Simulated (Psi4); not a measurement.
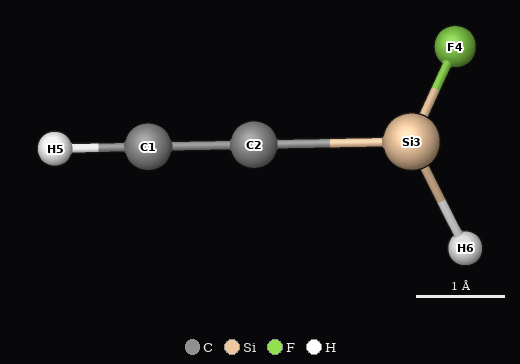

The input geometry (ball-and-stick view, seen on its broad side; atoms are numbered from 1 in the order of the input). Bond lengths as drawn: C–C 1.21 Å, C–H 1.07 Å, C–Si 1.81 Å, F–Si 1.36 Å and H–Si 1.48 Å.

Single-point calculation of C$_{2}$H$_{2}$FSi (part 1 of 2)

- system: C$_{2}$H$_{2}$FSi, multiplicity 2, SMILES C#C[SiH]F
- method: wB97X-D/def2-SVP, UKS (Psi4 1.11)

## What the program printed
```
Psi4 1.11 release

   => Loading Basis Set <=

    Name: DEF2-SVP
    Role: ORBITAL
    Keyword: BASIS

         ---------------------------------------------------------
                                   SCF
                              UHF Reference
                        1 Threads,   1525 MiB Core
         ---------------------------------------------------------

  ==> Geometry <==

    Molecular point group: c1
    Full point group: C1

    Geometry (in Angstrom), charge = 0, multiplicity = 2:

       Center              X                  Y                   Z               Mass
    ------------   -----------------  -----------------  -----------------  -----------------
         C            0.042556260258    -0.649656475883    -2.228850585588    12.000000000000
         C            0.044856260258    -0.183356475883    -1.113250585588    12.000000000000
         SI           0.262756260258     0.497043524117     0.545649414412    27.976926534650
         F           -0.431117739742    -0.250127475883     1.444974414412    18.998403162730
         H            0.024756260258    -1.058856475883    -3.213450585588     1.007825032230
         H           -0.232643739742     1.894743524117     0.621149414412     1.007825032230

  Running in c1 symmetry.

  Rotational constants: A =      0.93345  B =      0.12013  C =      0.10811 [cm^-1]
  Rotational constants: A =  27984.21117  B =   3601.51577  C =   3240.97771 [MHz]
  Nuclear repulsion =  139.174104206594450

  Charge       = 0
  Multiplicity = 2
  Electrons    = 37
  Nalpha       = 19
  Nbeta        = 18

  ==> Algorithm <==

  SCF Algorithm Type is DF.
  DIIS enabled.
  MOM disabled.
  Fractional occupation disabled.
  Guess Type is SAD.
  Energy threshold   = 1.00e-06
  Density threshold  = 1.00e-06
  Integral threshold = 1.00e-12

  ==> Primary Basis <==

  Basis Set: DEF2-SVP
    Blend: DEF2-SVP
    Number of shells: 32
    Number of basis functions: 70
    Number of Cartesian functions: 74
    Spherical Harmonics?: true
    Max angular momentum: 2

   => Loading Basis Set <=

    Name: (DEF2-SVP AUX)
    Role: JKFIT
    Keyword: DF_BASIS_SCF

  ==> Integral Setup <==

  DFHelper Memory: AOs need 0.016 GiB; user supplied 1.118 GiB.
  SCF_SUBTYPE=INCORE selected. In-core MEM_DF algorithm will be used.
  Using in-core AOs.

  ==> MemDFJK: Density-Fitted J/K Matrices <==

    J tasked:                   Yes
    K tasked:                   Yes
    wK tasked:                   No
    Memory [MiB]:              1144
    Algorithm:                 Core
    Schwarz Cutoff:           1E-12
    Mask sparsity (%):       3.2653
    Fitting Condition:        1E-10

   => Auxiliary Basis Set <=

  Basis Set: (DEF2-SVP AUX)
    Blend: DEF2-UNIVERSAL-JKFIT
    Number of shells: 125
    Number of basis functions: 391
    Number of Cartesian functions: 466
    Spherical Harmonics?: true
    Max angular momentum: 4

  Minimum eigenvalue in the overlap matrix is 9.4965231310E-04.
  Reciprocal condition number of the overlap matrix is 2.2520085803E-04.
    Using symmetric orthogonalization.

  ==> Pre-Iterations <==

  SCF Guess: Superposition of Atomic Densities via on-the-fly atomic UHF (no occupation information).

   -------------------------
    Irrep   Nso     Nmo
   -------------------------
     A         70      70
   -------------------------
    Total      70      70
   -------------------------

  ==> Iterations <==

                           Total Energy        Delta E     RMS |[F,P]|

   @DF-UHF iter SAD:  -464.20593347059554   -4.64206e+02   0.00000e+00
   @DF-UHF iter   1:  -464.81641717542573   -6.10484e-01   5.64791e-03 DIIS/ADIIS
   @DF-UHF iter   2:  -464.90393238284759   -8.75152e-02   2.82759e-03 DIIS/ADIIS
   @DF-UHF iter   3:  -464.92483142143647   -2.08990e-02   6.09175e-04 DIIS/ADIIS
   @DF-UHF iter   4:  -464.92871803472337   -3.88661e-03   2.54833e-04 DIIS/ADIIS
   @DF-UHF iter   5:  -464.92927625847142   -5.58224e-04   1.16495e-04 DIIS/ADIIS
   @DF-UHF iter   6:  -464.92944962738278   -1.73369e-04   5.39608e-05 DIIS
   @DF-UHF iter   7:  -464.92949693258981   -4.73052e-05   4.21517e-05 DIIS
   @DF-UHF iter   8:  -464.92952590990870   -2.89773e-05   3.78949e-05 DIIS
   @DF-UHF iter   9:  -464.92955945691608   -3.35470e-05   3.47755e-05 DIIS
   @DF-UHF iter  10:  -464.92962548698540   -6.60301e-05   2.99418e-05 DIIS
   @DF-UHF iter  11:  -464.92974144270215   -1.15956e-04   1.65330e-05 DIIS
   @DF-UHF iter  12:  -464.92976929907314   -2.78564e-05   6.47044e-06 DIIS
   @DF-UHF iter  13:  -464.92977102287642   -1.72380e-06   3.41743e-06 DIIS
   @DF-UHF iter  14:  -464.92977141975950   -3.96883e-07   1.93707e-06 DIIS
   @DF-UHF iter  15:  -464.92977149996045   -8.02009e-08   1.29505e-06 DIIS
   @DF-UHF iter  16:  -464.92977155667097   -5.67105e-08   7.19475e-07 DIIS
  Energy and wave function converged.

    Wavefunction stable under totally symmetric rotations.
    Lowest totally symmetric eigenvalue: 0.030935
    Lowest UHF->UHF stability eigenvalues:
       A 0.030935

    Stability analysis over.

  ==> Post-Iterations <==

   @Spin Contamination Metric:   6.617607278E-02
   @S^2 Expected:                7.500000000E-01
   @S^2 Observed:                8.161760728E-01
   @S   Expected:                5.000000000E-01
   @S   Observed:                5.000000000E-01

    Orbital Energies [Eh]
    ---------------------

    Alpha Occupied:

       1A    -68.796726     2A    -26.315340     3A    -11.261919
       4A    -11.220861     5A     -6.177627     6A     -4.293861
       7A     -4.287632     8A     -4.281424     9A     -1.677479
      10A     -1.024416    11A     -0.844032    12A     -0.770994
      13A     -0.762091    14A     -0.740687    15A     -0.669250
      16A     -0.521937    17A     -0.436071    18A     -0.418364
      19A     -0.326320

    Alpha Virtual:

      20A      0.119870    21A      0.149779    22A      0.201368
      23A      0.219416    24A      0.251481    25A      0.298063
      26A      0.317584    27A      0.413605    28A      0.484596
      29A      0.503335    30A      0.631524    31A      0.664539
      32A      0.680027    33A      0.693748    34A      0.726779
      35A      0.749346    36A      0.779158    37A      0.840405
      38A      0.863532    39A      0.898116    40A      0.913915
      41A      1.075184    42A      1.129800    43A      1.217198
      44A      1.321268    45A      1.469038    46A      1.547096
      47A      1.572148    48A      1.599192    49A      1.608853
      50A      1.632935    51A      1.779453    52A      1.809641
      53A      1.818478    54A      1.846132    55A      1.961593
      56A      2.136912    57A      2.146113    58A      2.230931
      59A      2.241109    60A      2.363781    61A      2.424522
      62A      3.021706    63A      3.046986    64A      3.081581
      65A      3.399684    66A      3.415947    67A      3.578956
      68A      3.624827    69A      4.030816    70A      4.098536

    Beta Occupied:

       1A    -68.790958     2A    -26.311559     3A    -11.251073
       4A    -11.228491     5A     -6.168697     6A     -4.287371
       7A     -4.277593     8A     -4.270552     9A     -1.668258
      10A     -1.017436    11A     -0.830976    12A     -0.763036
      13A     -0.742156    14A     -0.731351    15A     -0.650077
      16A     -0.507690    17A     -0.417501    18A     -0.414654

    Beta Virtual:

      19A      0.062636    20A      0.138689    21A      0.182711
      22A      0.206321    23A      0.241666    24A      0.262363
      25A      0.305263    26A      0.349166    27A      0.421751
      28A      0.491936    29A      0.563347    30A      0.659686
      31A      0.688325    32A      0.700062    33A      0.704649
      34A      0.745302    35A      0.782970    36A      0.800692
      37A      0.847313    38A      0.883155    39A      0.897986
      40A      0.915656    41A      1.082545    42A      1.132444
      43A      1.224647    44A      1.326565    45A      1.470491
      46A      1.560089    47A      1.574954    48A      1.603364
      49A      1.616641    50A      1.638433    51A      1.784456
      52A      1.816589    53A      1.827653    54A      1.855221
      55A      1.966670    56A      2.136015    57A      2.145419
      58A      2.233452    59A      2.242317    60A      2.367398
      61A      2.431177    62A      3.023755    63A      3.050385
      64A      3.084150    65A      3.405511    66A      3.421903
      67A      3.587853    68A      3.627149    69A      4.034932
      70A      4.103255

    Final Occupation by Irrep:
              A
    DOCC [    18 ]
    SOCC [     1 ]
    NA   [    19 ]
    NB   [    18 ]

  @DF-UHF Final Energy:  -464.92977155667097

   => Energetics <=

    Nuclear Repulsion Energy =            139.1741042065944498
    One-Electron Energy =                -919.0513120406678809
    Two-Electron Energy =                 314.9474362774025167
    Total Energy =                       -464.9297715566709712

  UHF NO Occupations:
  HONO-2 :   17  A 1.9913964
  HONO-1 :   18  A 1.9769686
  HONO-0 :   19  A 1.0000000
  LUNO+0 :   20  A 0.0230314
  LUNO+1 :   21  A 0.0086036
  LUNO+2 :   22  A 0.0007132
  LUNO+3 :   23  A 0.0006121

Computation Completed

Properties will be evaluated at   0.000000,   0.000000,   0.000000 [a0]

Properties computed using the SCF density matrix

 Multipole Moments:

 ------------------------------------------------------------------------------------
     Multipole            Electronic (a.u.)      Nuclear  (a.u.)        Total (a.u.)
 ------------------------------------------------------------------------------------

 L = 1.  Multiply by 2.5417464519 to convert [e a0] to [Debye]
 Dipole X            :         -0.0548808            0.2175370            0.1626562
 Dipole Y            :         -1.1251465            1.0304136           -0.0947329
 Dipole Z            :          3.4702457           -3.7814302           -0.3111844
 Magnitude           :                                                    0.3636855

 ------------------------------------------------------------------------------------

	total time  =          2 seconds =       0.03 minutes

   => Loading Basis Set <=

    Name: DEF2-SVP
    Role: ORBITAL
    Keyword: BASIS

   => WB97X-D: Empirical Dispersion <=

    Chai and Head-Gordon Dispersion Correction

        s6 =       1.000000

         ---------------------------------------------------------
                                   SCF
                              UKS Reference
                        1 Threads,   1525 MiB Core
         ---------------------------------------------------------

  ==> Geometry <==

    Molecular point group: c1
    Full point group: C1

    Geometry (in Angstrom), charge = 0, multiplicity = 2:

       Center              X                  Y                   Z               Mass
    ------------   -----------------  -----------------  -----------------  -----------------
         C            0.042556260258    -0.649656475883    -2.228850585588    12.000000000000
         C            0.044856260258    -0.183356475883    -1.113250585588    12.000000000000
         SI           0.262756260258     0.497043524117     0.545649414412    27.976926534650
         F           -0.431117739742    -0.250127475883     1.444974414412    18.998403162730
         H            0.024756260258    -1.058856475883    -3.213450585588     1.007825032230
         H           -0.232643739742     1.894743524117     0.621149414412     1.007825032230

  Running in c1 symmetry.

  Rotational constants: A =      0.93345  B =      0.12013  C =      0.10811 [cm^-1]
  Rotational constants: A =  27984.21117  B =   3601.51577  C =   3240.97771 [MHz]
  Nuclear repulsion =  139.174104206594450

  Charge       = 0
  Multiplicity = 2
  Electrons    = 37
  Nalpha       = 19
  Nbeta        = 18

  ==> Algorithm <==

  SCF Algorithm Type is DF.
  DIIS enabled.
  MOM disabled.
  Fractional occupation disabled.
  Guess Type is READ.
  Energy threshold   = 1.00e-06
  Density threshold  = 1.00e-06
  Integral threshold = 1.00e-12

  ==> Primary Basis <==

  Basis Set: DEF2-SVP
    Blend: DEF2-SVP
    Number of shells: 32
    Number of basis functions: 70
    Number of Cartesian functions: 74
    Spherical Harmonics?: true
    Max angular momentum: 2
```

Timing: the Psi4 run behind this (6 atoms in its input) took 10 s on one thread of Intel Xeon Platinum 8259CL (Skylake/Cascade Lake). Command: `psi4 c2h2fsi.dat c2h2fsi.out -n 1`. The host was shared, so the time is rough.
